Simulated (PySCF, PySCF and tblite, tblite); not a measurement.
# C₃H₉BFN: a path driven as rotation about a bond, and NMR exchange, part 2 of 2

PySCF and tblite. Atoms count from 0. Earlier steps stand in the parts before.

## Step 9: Single-point energy: PBE0/pcSseg-1 in benzene

What the job is given:

```
{"job": {"kind": "sp", "xc": "PBE0", "basis": "pcSseg-1", "solvent": "benzene", "pop": false}, "charge": 0, "multiplicity": 1}
C      2.268783    -0.174846     0.349604
B      0.880286     0.134656    -0.349584
F      0.913624     0.634261    -1.577392
N     -0.449698    -0.090028     0.223183
C     -0.835213    -1.473069     0.428255
C     -0.820389     0.753406     1.343095
H      2.177240    -0.435659     1.399652
H      2.758066    -1.005329    -0.157990
H      2.943857     0.674052     0.262820
H     -0.586807    -2.049707    -0.460359
H     -1.914506    -1.519453     0.586043
H     -0.336534    -1.931316     1.296623
H     -1.900804     0.693534     1.488408
H     -0.554180     1.784243     1.118867
H     -0.326576     0.458407     2.282263
```

Standard output:

```text
coarse grid: 12072 points
cycle   1  E = -298.7793766037  dE =  4.666e-01  |g| = 5.632e-01  |ddm| = 3.189e+00
cycle   2  E = -298.7548387623  dE =  2.454e-02  |g| = 7.177e-01  |ddm| = 8.970e-01
cycle   3  E = -298.8427117818  dE = -8.787e-02  |g| = 7.067e-02  |ddm| = 4.878e-01
cycle   4  E = -298.8435199294  dE = -8.081e-04  |g| = 2.655e-02  |ddm| = 5.712e-02
cycle   5  E = -298.8436577625  dE = -1.378e-04  |g| = 4.889e-03  |ddm| = 1.923e-02
cycle   6  E = -298.8436613124  dE = -3.550e-06  |g| = 2.458e-03  |ddm| = 5.489e-03
final grid: 115776 points
cycle   7  E = -298.8802923924  dE = -4.347e-05  |g| = 8.812e-03  |ddm| = 2.317e-02
cycle   8  E = -298.8802832226  dE =  9.170e-06  |g| = 1.099e-02  |ddm| = 1.771e-02
cycle   9  E = -298.8803109206  dE = -2.770e-05  |g| = 1.144e-03  |ddm| = 9.925e-03
cycle  10  E = -298.8803111566  dE = -2.360e-07  |g| = 1.868e-04  |ddm| = 7.931e-04
cycle  11  E = -298.8803111621  dE = -5.477e-09  |g| = 6.517e-05  |ddm| = 1.445e-04
cycle  12  E = -298.8803111628  dE = -7.170e-10  |g| = 2.126e-05  |ddm| = 5.182e-05
converged SCF energy = -298.8803111628
```

Wall time 7.4 s (1 thread of Arm Neoverse V1, shared host); peak memory 0.6 GiB.

Key values: HOMO -6.11 eV, LUMO -0.01 eV; dipole 2.08 D.

## Step 10: The path in numbers

What the job is given:

```
{"job": {"smiles": "CB(F)N(C)C", "charge": 0, "mult": 1, "motion": "rotation", "what": "aminoborane", "atoms": [1, 3], "drives": [{"terms": [["t", [0, 1, 3, 4], 0.25], ["t", [0, 1, 3, 5], 0.25], ["t", [2, 1, 3, 4], 0.25], ["t", [2, 1, 3, 5], 0.25]], "by": 180, "n": 12}], "flip": [1, 3], "study": "path", "level": {"kind": "nmr", "xc": "PBE0", "basis": "pcSseg-1", "solvent": "benzene"}, "fields": [100, 300, 900], "first": 5, "seed": 844, "kind": "path"}, "charge": 0, "multiplicity": 1}
C      2.106788     0.241347     0.427133
B      0.900604    -0.492683    -0.302077
F      1.181887    -1.532656    -1.112082
N     -0.439021    -0.147159    -0.170572
C     -0.928899     0.935098     0.651493
C     -1.509382    -0.844676    -0.852598
H      2.015427     0.193162     1.510173
H      3.054098    -0.218028     0.158741
H      2.166018     1.293411     0.156524
H     -0.101884     1.433463     1.147038
H     -1.618728     0.553021     1.410448
H     -1.466500     1.664915     0.038095
H     -2.209667    -1.268043    -0.126294
H     -1.096726    -1.647427    -1.456493
H     -2.058429    -0.155755    -1.501441
```

Standard output:

```text
stationary points (kcal/mol above the start)
  n  kind          group   xTB      DFT    lowest mode
  0  minimum      Cs       0.00     0.00     100.5
  1  saddle       C1      22.79    24.03    -142.6
  2  saddle       C1      23.28    23.82    -149.5
  3  minimum      Cs       0.00     0.00     100.8

GFN2-xTB energies: T/K, barrier G, reaction G (kcal/mol), k forward, k back (1/s)
 150.00    21.18     0.00   9.85e-19   9.98e-19
 200.00    21.15     0.00   7.53e-11   7.61e-11
 250.00    21.15     0.00   4.14e-06   4.17e-06
 298.15    21.17     0.00    0.00483    0.00486
 350.00    21.20     0.00       1.11       1.12
 400.00    21.24     0.00       55.6       55.9
 500.00    21.35     0.00   1.34e+04   1.35e+04

PBE0/pcSseg-1 + D3(BJ), IEF-PCM benzene energies: T/K, barrier G, reaction G (kcal/mol), k forward, k back (1/s)
 150.00    22.42     0.00   3.06e-20   3.09e-20
 200.00    22.40     0.00   5.74e-12   5.78e-12
 250.00    22.40     0.00   5.37e-07    5.4e-07
 298.15    22.41     0.00    0.00088   0.000884
 350.00    22.44     0.00      0.262      0.263
 400.00    22.48     0.00       15.8       15.9
 500.00    22.60     0.00   4.94e+03   4.95e+03
```

Barriers by level (kcal/mol; entropies in cal/(mol K)). Zero-point and thermal terms come from xTB in every row. ΔG‡ leaves symmetry out; the rate counts equivalent paths (a factor of 2) and all 2 saddles; effective ΔG‡, where given, is the barrier that would give that rate by Eyring's equation alone:

```csv
level,ΔE‡,with zero-point,ΔH‡,ΔS‡,ΔG‡ (298 K),ΔE of reaction,k at 298 K (1/s),effective ΔG‡
GFN2-xTB,22.79,21.30,21.16,0.0,21.17,0.00,0.0048,20.61
"PBE0/pcSseg-1 + D3(BJ), IEF-PCM benzene",24.03,22.55,22.40,0.0,22.41,0.00,0.00088,21.62
```

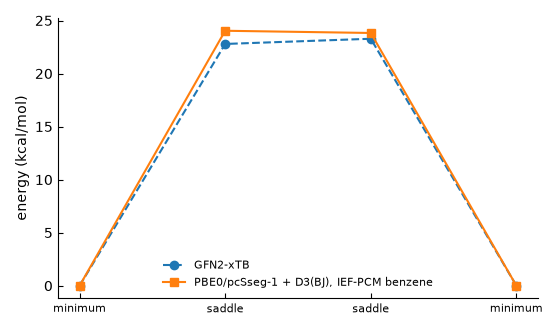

The xTB stationary points, at both levels.

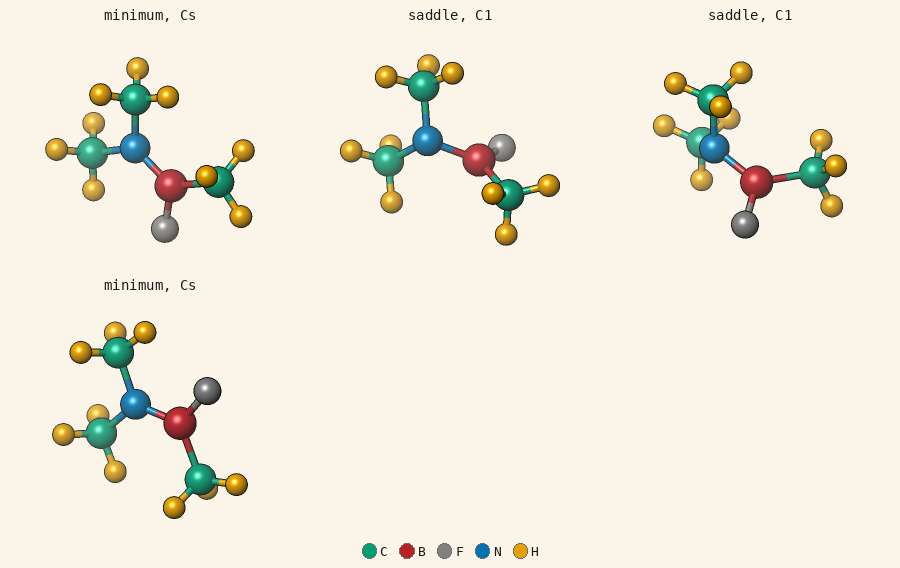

The stationary points in order.

Sites that the driver pairs across this motion, and where their lines would merge (no couplings; faster rotations or exchange between molecules can average them sooner):

```csv
nucleus,sites: shielding (ppm),proton frequency (MHz),spread (Hz),coalescence (K),lines at 298 K
¹³C,C4: 146.9; C5: 149.8,100,73,435,2
¹³C,C4: 146.9; C5: 149.8,300,220,454,2
¹³C,C4: 146.9; C5: 149.8,900,660,475,2
¹H,"H9, H10, H11: 28.94; H12, H13, H14: 28.84",100,10,404,2
¹H,"H9, H10, H11: 28.94; H12, H13, H14: 28.84",300,30,421,2
¹H,"H9, H10, H11: 28.94; H12, H13, H14: 28.84",900,91,439,2
```

## Step 11: What came out

What follows sums up all 2 parts.

| quantity | value |
| --- | --- |
| barrier (PBE0/pcSseg-1 + D3(BJ), IEF-PCM benzene) | ΔE‡ 24.0, ΔG‡(298 K) 22.4 kcal/mol |
| barrier (GFN2-xTB) | ΔE‡ 22.8 kcal/mol |
| rate at 298 K | 0.00088 s⁻¹ |
| end of the path | the start, renumbered or mirrored |
| coalescence of ¹³C C4 | 475 K at 900 MHz |

The barrier is 24.0 kcal/mol at the DFT level (xTB: 22.8); with thermal terms and the count of paths the DFT value gives a rate of 0.00088 s⁻¹ at 298 K. An error of 1.4 kcal/mol changes that rate tenfold. The ¹³C lines of C4 and its partners, 660 Hz apart at 900 MHz, merge at 475 K, so by this path alone the exchange at 298 K is slow for them; other paths were not followed.
